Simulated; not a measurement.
# Single-point calculation, with input and output: KYbS2 (part 1 of 2)

KYbS2 (R-3m, 4 atoms in the cell), computed with DFT PBE+U by linear response, scalar-relativistic, plane waves, PAW.

The run did not end well. It belongs to a series of runs on one base structure; here: U by self-consistent.

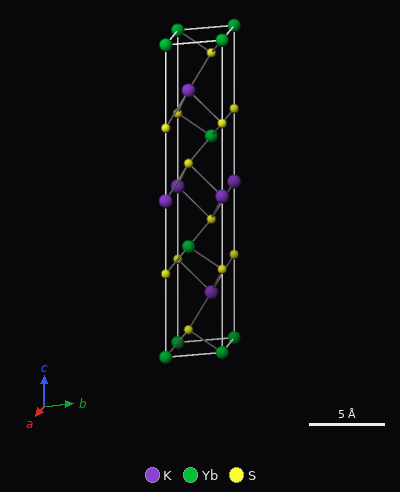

**Figure 1.** The structure (ball-and-stick view of the cell 3 times as large as that of the calculation, set on its symmetry axes, seen slightly off an axis).

## What the run reported

| quantity | value |
| --- | --- |
| outcome | stopped at the time limit |
| space group (tolerance 0.01 Å) | R-3m (166) |
| hardware | 4 threads of Arm Neoverse V2, 24 GiB of memory available, shared host |
| wall time | 6 min (CPU time 23 min) |
| peak memory | 1.9 GiB |

## What went wrong

The run was cut off by its time limit, so the output is incomplete. Warnings of the run: the SCF threshold is looser than advised for the printed stress.

## Input
```yaml
crystal:
  lattice:
    - [1.9898850153, 1.1488606493, 7.2034158953]
    - [-1.9898850153, 1.1488606493, 7.2034158953]
    - [0.0, -2.2977212985, 7.2034158953]
  atoms:
    - { symbol: K, position: [0.5, 0.5, 0.5] }
    - { symbol: Yb, position: [0.0, 0.0, 0.0], spin: 1.0 }
    - { symbol: S, position: [0.2665183816, 0.2665183816, 0.2665183816] }
    - { symbol: S, position: [0.7334816184, 0.7334816184, 0.7334816184] }
basis:
  ecutwfc: 420
  ecutrho_ratio: 4
kpoints:
  mp_grid: { grid: [8, 8, 8] }
hamiltonian:
  xc: pbe
  hubbard:
    sites: [{ species: Yb, l: f, u_eff: self-consistent, starting_u: 6.0 }]
    lr: { qmesh: [2, 2, 2], max_cycles: 8 }
scf:
  occupations: { method: gaussian, width: 0.05 }
output:
  forces: true
  stress: true
  eigenvalues: true
  populations: true
  hubbard: { sites: [{ species: Yb, l: f }] }
  dos: { projected: true, de: 0.02 }
  write_density: true
  write_potential: true
  elf: true
  volumetric_format: npy
magnetization:
  spin_polarized: true
checkpoint:
  read: start.run
  write: ck
  compress: false
  write_wavefunctions: false
  write_every: 100000
```

Command:
```bash
dft run input.yaml --threads 4 --pin off --max-ram 6144MiB --backend cpu --events-out ev --progress --plain --runs-dir out
```

## The program's output
```
Warning: output.stress: scf.convergence.dr2_threshold = 1e-7 eV (the SCF's general default) is looser than the 4e-10 eV advised for a printed stress (1e-10 eV for each atom of the cell: 4). What an SCF threshold leaves in a stress goes as its square root, and in the free energy as the threshold itself, and one threshold admits the most on a small cell: of the crystals measured, under no hybrid functional and no lock of the moments, on runs that ended without the residual-converged pass, on stresses that held no estimate of that error, the worst erred by over 100 MPa in a component at 1e-7 eV an atom and by under 5 at 1e-10. Set scf.convergence.dr2_threshold to 4e-10 eV or tighter. The threshold is an SCF's pass mark: one that does not reach it within its budget of iterations ends unconverged, or closes short of it on a stop that the run arms, and scf.convergence.dr2_threshold's page says what that costs each kind of run
Warning: checkpoint.read: spin seed differs: saved 0217979201da…, current 7600948852c8…; the loaded state replaces the seed-built initial guess (but the starting_ns of a DFT+U solve that opens without the state's occupation matrices), so the run may converge into the producing seed's basin, or, where the symmetry group that follows from this deck's starting moments and starting_ns does not hold the saved magnetisation, lose that magnetisation at its first build. Where atoms have moved since the state was saved, this difference can also decide whether moments are moved with them. A self-consistent run of this deck without the state starts from its starting moments and, under a DFT+U term, its starting_ns
Warning: checkpoint.read: the saved state's DFT+U term is not this run's: `term`: saved at its own U and V, current at U and V computed by this input's settings. As far as this difference goes, the run starts from the state. It converges under its own deck, and can end on the saved state's solution where another lies lower in energy: compare its result with that of a run that reads no state
Warning: checkpoint.read: basis.fft_grid_basis: the saved state records [[1, 0, -1], [0, 1, -1], [0, 0, 1]]; without it this run's FFT boxes would lie on [[1, -1, 0], [0, 1, 0], [0, -1, 1]]; this run lays them on the saved basis, on which the saved density and orbitals are stored
K: projections on atomic orbitals take those of the free atom [Ne] 3s2 3p6 4s1, of charge +0.00 (hamiltonian.pseudopotentials.projection_atoms); the dataset's partial waves leave at most 2.3e-7 of an orbital's norm unspanned inside its sphere
Yb: projections on atomic orbitals take those of the free atom [Kr 4d10] 4f14 5s2 5p6 5d0 6s2, of charge +0.00 (hamiltonian.pseudopotentials.projection_atoms); the dataset's partial waves leave at most 1.5e-4 of an orbital's norm unspanned inside its sphere
S: projections on atomic orbitals take those of the free atom [Ne] 3s2 3p4, of charge +0.00 (hamiltonian.pseudopotentials.projection_atoms); the dataset's partial waves leave at most 1.6e-7 of an orbital's norm unspanned inside its sphere
Engine: dft, aarch64-unknown-linux-gnu
Pseudopotentials: kind: paw
Pseudopotential: K, paw, valence charge 9, recommended cutoff 420 eV (normal), K.paw
Pseudopotential: Yb, paw, valence charge 24, recommended cutoff 420 eV (normal), Yb.paw
Pseudopotential: S, paw, valence charge 6, recommended cutoff 420 eV (normal), S.paw
Functional definition: PBE
  parameter kappa = 0.804
  parameter beta = 0.06672455060314922
  exchange = pbe_x(kappa = kappa, mu = beta*pi^2/3)
  correlation = pbe_c(beta = beta)
davidson cushion auto → off  (block headroom 5 ≥ Hubbard manifold empty extent 1; pin scf.eigensolver.cushion to override)
LR-U cycle 1: input U_eff = [6.000] eV
Crystal: 4 atoms, lattice volume = 98.806 Å³
Basis set: ecut = 420 eV, 1975 PW (Γ), FFT grids on a1−a3, a2−a3, a3, exchange–correlation on 54×54×108 points (8 copies of the dense FFT grid, shifted against one another)
Bands: 28, of which v1, the nominal top of the filled ones, is band 23 counted from 1 (22 counted from 0)
Symmetry: 12 space group operations
Space group: R-3m (ITA 166), of the structure as read, at distance tolerance 4.6e-5 Å
Magnetic group: BNS 166.97 (UNI 1327), of the structure as read, at distance tolerance 4.6e-5 Å
k-points: 65 of 512
Non-local potential: K, projectors of the file, l = 0: 3, l = 1: 2, l = 2: 2
Non-local potential: Yb, projectors of the file, l = 0: 3, l = 1: 2, l = 2: 2, l = 3: 3
Non-local potential: S, projectors of the file, l = 0: 2, l = 1: 2, l = 2: 2
PAW form: soft (Blöchl's): semilocal exchange-correlation on the pseudo side does not see the compensation charge
PAW one-centre angular grid: K, 110 points (default); XC on 64 Gauss nodes
PAW one-centre angular grid: Yb, 590 points (default); XC on 64 Gauss nodes
PAW one-centre angular grid: S, 110 points (default); XC on 64 Gauss nodes
Initial density: read from a saved state, or passed on in memory by an earlier SCF of this step, an earlier step, the calling program or the single point that the run made first
Starting moments: Σ|m| = 1 μB on 1 of 4 sites; this step starts from the density that it was given
Initial wavefunctions: pseudopotential atomic-orbital guess
Functional: x = pbe(κ = 0.804, μ = 0.2195149727645171), c = pbe(β = 0.06672455060314922)
iter 1 solved again at ethr=1.52e-5 eV; its pass at ethr=1.00e-1 eV (dr2=6.83e-3 eV) is discarded
SCF iter   1: F=—  HF=-17142.543276 eV  |F-HF|=—  |Δ(HF+E_count)|=         —  Δρ=7.19e-6 (↑7.19e-6 ↓6.84e-6)  dr2=3.06e-7  dr2_m=1.12e-10  M=1.000 μB ∫|m|=1.022 μB  β_m=0.30  ethr=1.52e-5  ⟨swp⟩=17.0  Hψ=32154  notcnv=11
eigensolver tolerance schedule: the retry pair's looser diagonalisation over-reported the residual by 22278.17 of it (diagonalisation noise at an unbounded share of the residual, at the tolerance the schedule requests for it); recorded, not acted on — ethr = c·dr2/N_el stays at c = 1.0e-1
preconditioner: auto → Resta (q_TF=auto, 2.393 Å⁻¹)  ε∞=5.3  [insulator: Δε(μ)=0.156 eV  Ē_g=10.720 eV  σ=0.050 eV  W_gap=0.94  n_scr=28 (ndim 8)  ℏωp=22.1 eV  f_vac=0.058  D(μ)=0.06/eV (n_scr^D=0)  ε∞_Penn≈5.3]
spin=Collinear: Resta preconditioning applied to the charge; magnetization (m = ρ↑ − ρ↓) channel mixes plain (no charge-response kernel on spin).
SCF iter   2: F=—  HF=-17142.543286 eV  |F-HF|=—  |Δ(HF+E_count)|=   1.01e-5  Δρ=5.11e-6 (↑2.76e-6 ↓5.11e-6)  dr2=8.78e-8  dr2_m=2.98e-9  M=1.000 μB ∫|m|=1.022 μB  β_m=0.25  ethr=6.81e-10  ⟨swp⟩=7.2  Hψ=16194  notcnv=0  defer=3
SCF iter   3: F=—  HF=-17142.543286 eV  |F-HF|=—  |Δ(HF+E_count)|=   9.51e-9  Δρ=2.33e-6 (↑2.11e-6 ↓2.33e-6)  dr2=3.16e-8  dr2_m=1.22e-10  M=1.000 μB ∫|m|=1.022 μB  β_m=0.26  ethr=1.95e-10  ⟨swp⟩=3.0  Hψ=6870  notcnv=0  defer=3
SCF iter   4: F=—  HF=-17142.543286 eV  |F-HF|=—  |Δ(HF+E_count)|=   4.26e-9  Δρ=1.78e-6 (↑1.59e-6 ↓1.78e-6)  dr2=1.83e-8  dr2_m=7.86e-11  M=1.000 μB ∫|m|=1.022 μB  β_m=0.36  ethr=7.01e-11  ⟨swp⟩=2.3  Hψ=6656  notcnv=0  defer=1
SCF iter   5: F=—  HF=-17142.543286 eV  |F-HF|=—  |Δ(HF+E_count)|=   3.34e-9  Δρ=9.03e-7 (↑9.03e-7 ↓8.41e-7)  dr2=4.77e-9  dr2_m=2.68e-12  M=1.000 μB ∫|m|=1.022 μB  β_m=0.36  ethr=4.06e-11  ⟨swp⟩=3.2  Hψ=7059  notcnv=0  defer=1
SCF iter   6: F=—  HF=-17142.543286 eV  |F-HF|=—  |Δ(HF+E_count)|=  2.44e-10  Δρ=7.94e-7 (↑7.94e-7 ↓7.43e-7)  dr2=3.71e-9  dr2_m=2.69e-12  M=1.000 μB ∫|m|=1.022 μB  β_m=0.65  ethr=1.06e-11  ⟨swp⟩=2.2  Hψ=6618  notcnv=0
SCF iter   7: F=—  HF=-17142.543286 eV  |F-HF|=—  |Δ(HF+E_count)|=  3.64e-10  Δρ=6.19e-7 (↑6.19e-7 ↓5.88e-7)  dr2=2.30e-9  dr2_m=9.92e-13  M=1.000 μB ∫|m|=1.022 μB  β_m=0.51  ethr=8.24e-12  ⟨swp⟩=2.2  Hψ=6619  notcnv=0
SCF iter   8: F=—  HF=-17142.543286 eV  |F-HF|=—  |Δ(HF+E_count)|=  1.38e-10  Δρ=5.22e-7 (↑5.22e-7 ↓4.93e-7)  dr2=1.61e-9  dr2_m=9.92e-13  M=1.000 μB ∫|m|=1.022 μB  β_m=0.55  ethr=5.11e-12  ⟨swp⟩=2.0  Hψ=6593  notcnv=0
SCF iter   9: F=—  HF=-17142.543286 eV  |F-HF|=—  |Δ(HF+E_count)|=  1.46e-10  Δρ=4.07e-7 (↑4.07e-7 ↓3.83e-7)  dr2=9.66e-10  dr2_m=5.55e-13  M=1.000 μB ∫|m|=1.022 μB  β_m=0.73  ethr=3.57e-12  ⟨swp⟩=2.0  Hψ=6593  notcnv=0
iter 10 solved again at ethr=1.00e-12 eV; its pass at ethr=2.15e-12 eV (dr2=1.08e-11 eV) is discarded
SCF iter  10: F=—  HF=-17142.543286 eV  |F-HF|=—  |Δ(HF+E_count)|=  2.11e-10  Δρ=7.67e-8 (↑3.54e-8 ↓7.67e-8)  dr2=1.03e-11  dr2_m=4.70e-13  M=1.000 μB ∫|m|=1.022 μB  β_m=0.86  ethr=1.00e-12  ⟨swp⟩=2.0  Hψ=15311  notcnv=0
SCF iter  11: F=-17142.543286 eV  HF=-17142.543286 eV  |F-HF|=3.64e-12  |Δ(HF+E_count)|=  3.64e-12  Δρ=3.68e-8 (↑1.28e-8 ↓3.68e-8)  dr2=1.39e-12  dr2_m=4.64e-13  M=1.000 μB ∫|m|=1.022 μB  ethr=1.00e-12  ⟨swp⟩=2.0  Hψ=6587  notcnv=0
SCF 1 converged in 11 iterations: F = -17142.543286 eV  dr2 = 1.39e-12
  greatest PAW one-centre occupation: 0.997 electrons in one spin orbital (limit 2), on the Yb atom at site 1 (counted from 0), in its partial waves of l = 0
NSCF: frozen V_eff on 65 k-points
NSCF: frozen V_eff on 300 k-points
DFPT response loops at q = (0, 0, -0.5) (fractional): preconditioner auto → Kerker (q_TF=auto, 2.393 Å⁻¹) (partly filled bands, converged f_vac=0.058); β = 1.00, the filter's whole step (`scf.mixing.beta` (0.30) is not read by the response loops under this deck's `scf.mixing.preconditioner`; to damp them name `kerker` or `kerker_dos`, under which they read `scf.mixing.beta`, and type it under 1.00, their step now; both keys bind the ground state too); Broyden in place of MSR1
NSCF: frozen V_eff on 300 k-points
DFPT response loops at q = (0, -0.5, -0.5) (fractional): mixed as the last ones told, above
NSCF: frozen V_eff on 65 k-points
DFPT response loops at q = (0, 0, 0) (fractional): mixed as the last ones told, above
NSCF: frozen V_eff on 130 k-points
DFPT response loops at q = (-0.5, -0.5, -0.5) (fractional): mixed as the last ones told, above
LR-U cycle 1: largest |computed − input| of the U and V asked for = 0.4104 eV
LR-U cycle 2: input U_eff = [5.590] eV
Initial density: handed on by an earlier stage of this run
Initial wavefunctions: pseudopotential atomic-orbital guess (no wavefunctions were taken with the density)
iter 1 solved again at ethr=3.04e-5 eV; its pass at ethr=1.00e-1 eV (dr2=1.37e-2 eV) is discarded
```
